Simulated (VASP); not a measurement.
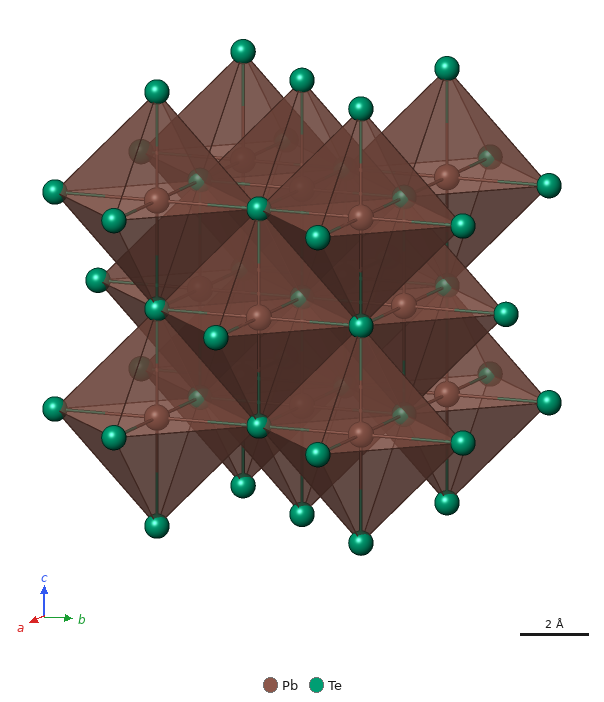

The input geometry (polyhedral view of the cell 4 times as large as that of the calculation, set on its symmetry axes, seen slightly off an axis; polyhedra are completed across the faces of the cell).

# PbTe: single-point calculation

System: PbTe (Fm-3m, 2 atoms in the cell).
Method: DFT, plane waves, PAW, settings varied from a PBE run (VASP 6.6.1).

The structure was built on a prototype by a generator. The geometry comes from this level: r2SCAN (a point of a series of strains).

## INCAR
```
ENCUT = 520.000000
SIGMA = 0.020000
EDIFF = 1.00e-07
GGA = PE
PREC = Accurate
IBRION = -1
ISIF = 2
ISMEAR = -1
NBANDS = 17
NSW = 0
LASPH = .TRUE.
LCHARG = .FALSE.
LWAVE = .FALSE.
LREAL = .FALSE.
NELECT = 20.1
NELM = 50
```

## KPOINTS
```
KPOINTS created by Atomic Simulation Environment
0
Gamma
8 8 8
0 0 0
```

## POSCAR
```
Pb Te
 1.0000000000000000
    -0.0000000000000000    3.2678368488178133    3.2678368488178133
     3.2678368488178133   -0.0000000000000000    3.2678368488178133
     3.2678368488178133    3.2678368488178133   -0.0000000000000000
 Pb  Te
   1   1
Cartesian
 -0.0000000000000000  0.0000000000000000  0.0000000000000000
  3.2678368488178129  3.2678368488178129  3.2678368488178129
```

Run on 1 CPU thread, shared host.

Launch command:
```bash
mpirun -np 1 vasp_std
```

## OSZICAR
```
N       E                     dE             d eps       ncg     rms          rms(c)
DAV:   1     0.151957855593E+03    0.15196E+03   -0.91145E+03   986   0.113E+03
DAV:   2     0.317612656508E+01   -0.14878E+03   -0.14418E+03  1047   0.289E+02
DAV:   3    -0.675078511712E+01   -0.99269E+01   -0.98606E+01  1249   0.826E+01
DAV:   4    -0.701336231835E+01   -0.26258E+00   -0.26245E+00  1254   0.151E+01
DAV:   5    -0.702295241685E+01   -0.95901E-02   -0.95899E-02  1409   0.256E+00    0.377E+00
DAV:   6    -0.688633837522E+01    0.13661E+00   -0.31796E-01  1371   0.355E+00    0.233E+00
DAV:   7    -0.688353550136E+01    0.28029E-02   -0.85377E-02  1230   0.139E+00    0.976E-01
DAV:   8    -0.688499031535E+01   -0.14548E-02   -0.81869E-03  1187   0.864E-01    0.166E-01
DAV:   9    -0.688507287344E+01   -0.82558E-04   -0.74692E-04  1479   0.241E-01    0.441E-02
DAV:  10    -0.688509730032E+01   -0.24427E-04   -0.77133E-05  1173   0.584E-02    0.261E-02
DAV:  11    -0.688510884042E+01   -0.11540E-04   -0.28398E-05  1189   0.385E-02    0.150E-02
DAV:  12    -0.688510923905E+01   -0.39863E-06   -0.18593E-06  1340   0.106E-02    0.116E-02
DAV:  13    -0.688510866953E+01    0.56952E-06   -0.39226E-07  1096   0.382E-03    0.310E-03
DAV:  14    -0.688510879466E+01   -0.12513E-06   -0.21589E-07   977   0.462E-03    0.142E-03
DAV:  15    -0.688510883327E+01   -0.38608E-07   -0.26664E-08   621   0.106E-03
   1 F= -.68851088E+01 E0= -.68839958E+01  d E =-.222611E-02
```

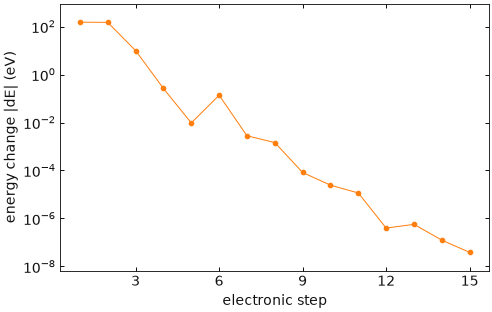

Convergence of the self-consistent field: energy change |dE| against the electronic step. It takes 15 electronic steps. The density is held fixed in the first few steps, and dE rises again when its update begins.

## Parts of OUTCAR
```
k-points           NKPTS =     29   k-points in BZ     NKDIM =     29   number of bands    NBANDS=     17

   NELECT =      20.1000    total number of electrons

   dimension x,y,z NGX =    36 NGY =   36 NGZ =   36
   dimension x,y,z NGXF=    72 NGYF=   72 NGZF=   72

  energy-cutoff  :      520.00
  volume of cell :       69.79
      direct lattice vectors                 reciprocal lattice vectors
     0.000000000  3.267836849  3.267836849    -0.153006415  0.153006415  0.153006415
     3.267836849  0.000000000  3.267836849     0.153006415 -0.153006415  0.153006415
     3.267836849  3.267836849  0.000000000     0.153006415  0.153006415 -0.153006415

 k-points in reciprocal lattice and weights: KPOINTS created by Atomic Simulation Env
   0.00000000  0.00000000  0.00000000       0.002
   0.12500000  0.00000000  0.00000000       0.016
   0.25000000  0.00000000  0.00000000       0.016
   0.37500000  0.00000000  0.00000000       0.016
   0.50000000  0.00000000  0.00000000       0.008
   0.12500000  0.12500000  0.00000000       0.012
   0.25000000  0.12500000  0.00000000       0.047
   0.37500000  0.12500000  0.00000000       0.047
   0.50000000  0.12500000  0.00000000       0.047
  -0.37500000  0.12500000  0.00000000       0.047
  -0.25000000  0.12500000  0.00000000       0.047
  -0.12500000  0.12500000  0.00000000       0.023
   0.25000000  0.25000000  0.00000000       0.012
   0.37500000  0.25000000  0.00000000       0.047
   0.50000000  0.25000000  0.00000000       0.047
  -0.37500000  0.25000000  0.00000000       0.047
  -0.25000000  0.25000000  0.00000000       0.023
   0.37500000  0.37500000  0.00000000       0.012
   0.50000000  0.37500000  0.00000000       0.047
  -0.37500000  0.37500000  0.00000000       0.023
   0.50000000  0.50000000  0.00000000       0.006
   0.37500000  0.25000000  0.12500000       0.047
   0.50000000  0.25000000  0.12500000       0.094
  -0.37500000  0.25000000  0.12500000       0.047
   0.50000000  0.37500000  0.12500000       0.047
  -0.37500000  0.37500000  0.12500000       0.094
  -0.25000000  0.37500000  0.12500000       0.047
  -0.37500000  0.50000000  0.12500000       0.023
  -0.25000000  0.50000000  0.25000000       0.012

 E-fermi :   6.4559

 k-point     1 :       0.0000    0.0000    0.0000
  band No.  band energies     occupation
      1     -11.4605      2.00000
      2     -11.4605      2.00000
      3     -11.4531      2.00000
      4     -11.4531      2.00000
      5     -11.4531      2.00000
      6      -6.5735      2.00000
      7      -0.4935      2.00000
      8       3.9502      2.00000
      9       3.9502      2.00000
     10       3.9502      2.00000
     11       9.2105      0.00000
     12       9.2105      0.00000
     13       9.2105      0.00000
     14      11.0195      0.00000
     15      11.0195      0.00000
     16      11.0195      0.00000
     17      12.5923      0.00000

 k-point     2 :       0.1250    0.0000    0.0000
  band No.  band energies     occupation
      1     -11.4620      2.00000
      2     -11.4620      2.00000
      3     -11.4527      2.00000
      4     -11.4512      2.00000
      5     -11.4512      2.00000
      6      -6.4460      2.00000
      7      -0.8833      2.00000
      8       3.9880      2.00000
      9       3.9880      2.00000
     10       4.1581      2.00000
     11       8.4530      0.00000
     12       8.6438      0.00000
     13       8.6438      0.00000
     14      10.8597      0.00000
     15      11.3053      0.00000
     16      11.3053      0.00000
     17      13.5098      0.00000

 k-point     3 :       0.2500    0.0000    0.0000
  band No.  band energies     occupation
      1     -11.4665      2.00000
      2     -11.4665      2.00000
      3     -11.4519      2.00000
      4     -11.4458      2.00000
      5     -11.4458      2.00000
      6      -6.0803      2.00000
      7      -1.7775      2.00000
      8       4.1051      2.00000
      9       4.1051      2.00000
     10       4.5568      2.00000
     11       7.2984      0.00000
     12       7.6567      0.00000
     13       7.6567      0.00000
     14      11.1523      0.00000
     15      12.0862      0.00000
     16      12.0862      0.00000
     17      15.2848      0.00000

 k-point     4 :       0.3750    0.0000    0.0000
  band No.  band energies     occupation
      1     -11.4712      2.00000
      2     -11.4712      2.00000
      3     -11.4511      2.00000
      4     -11.4402      2.00000
      5     -11.4402      2.00000
      6      -5.5597      2.00000
      7      -2.7356      2.00000
      8       4.2796      2.00000
      9       4.2796      2.00000
     10       4.9297      2.00000
     11       6.3838      1.94725
     12       6.8503      0.00000
     13       6.8503      0.00000
     14      12.1950      0.00000
     15      13.2832      0.00000
     16      13.2832      0.00000
     17      15.7076      0.00000

 k-point     5 :       0.5000    0.0000    0.0000
  band No.  band energies     occupation
      1     -11.4732      2.00000
      2     -11.4732      2.00000
      3     -11.4508      2.00000
      4     -11.4379      2.00000
      5     -11.4379      2.00000
      6      -5.2284      2.00000
      7      -3.2302      2.00000
      8       4.3820      2.00000
      9       4.3820      2.00000
     10       5.1623      2.00000
     11       5.9511      2.00000
     12       6.5238      0.06507
     13       6.5238      0.06507
     14      13.4785      0.00000
     15      14.3159      0.00000
     16      14.4085      0.00000
     17      14.4085      0.00000

 [... the levels of 23 k-points are left out ...]

 k-point    29 :      -0.2500    0.5000    0.2500
  band No.  band energies     occupation
      1     -11.4972      2.00000
      2     -11.4616      2.00000
      3     -11.4465      2.00000
      4     -11.4465      2.00000
      5     -11.4304      2.00000
      6      -4.8643      2.00000
      7      -2.6785      2.00000
      8       1.6103      2.00000
      9       1.6103      2.00000
     10       4.8625      2.00000
     11       6.8765      0.00000
     12      10.3603      0.00000
     13      10.3603      0.00000
     14      11.9327      0.00000
     15      11.9327      0.00000
     16      16.0656      0.00000
     17      16.1245      0.00000

  Total        1.3773852      1.3773852      1.3773852     -0.0000000      0.0000000      0.0000000
  in kB       31.6194932     31.6194932     31.6194932     -0.0000000      0.0000000      0.0000000
  external PRESSURE =      31.6194932 kB  Pullay stress =       0.0000000 kB

 POSITION                                       TOTAL-FORCE (eV/Angst)
 -----------------------------------------------------------------------------------
      0.00000      0.00000      0.00000         0.000000      0.000000      0.000000
      3.26784      3.26784      3.26784         0.000000      0.000000     -0.000000
 -----------------------------------------------------------------------------------
    total drift:                               -0.000000      0.000000      0.000000

  FREE ENERGIE OF THE ION-ELECTRON SYSTEM (eV)
  ---------------------------------------------------
  free  energy   TOTEN  =        -6.8851088333 eV

  energy  without entropy=       -6.8828827185  energy(sigma->0) =       -6.88399578
```

## Summary

- outcome: converged
- space group (tolerance 0.01 Å): Fm-3m (225)
- electrons treated: 20.100
- free energy: −6.8851 eV
- Fermi energy: 6.456 eV
- pressure: 3.16 GPa
- largest force (length of the vector): under 0.001 eV/Å
- wall time: 41 s
- peak memory: 0.21 GiB

## Notes

Settings chosen away from the usual ones: NELECT changed by +0.1 from the neutral count; NELM = 50. These settings are looser than, or depart from, a standard set-up, so the numbers are not reference values for this system. Spin–orbit coupling is left out, which matters for Pb.

Hardware: one MPI rank of Intel Xeon Platinum 8488C. The machine was shared with other jobs.
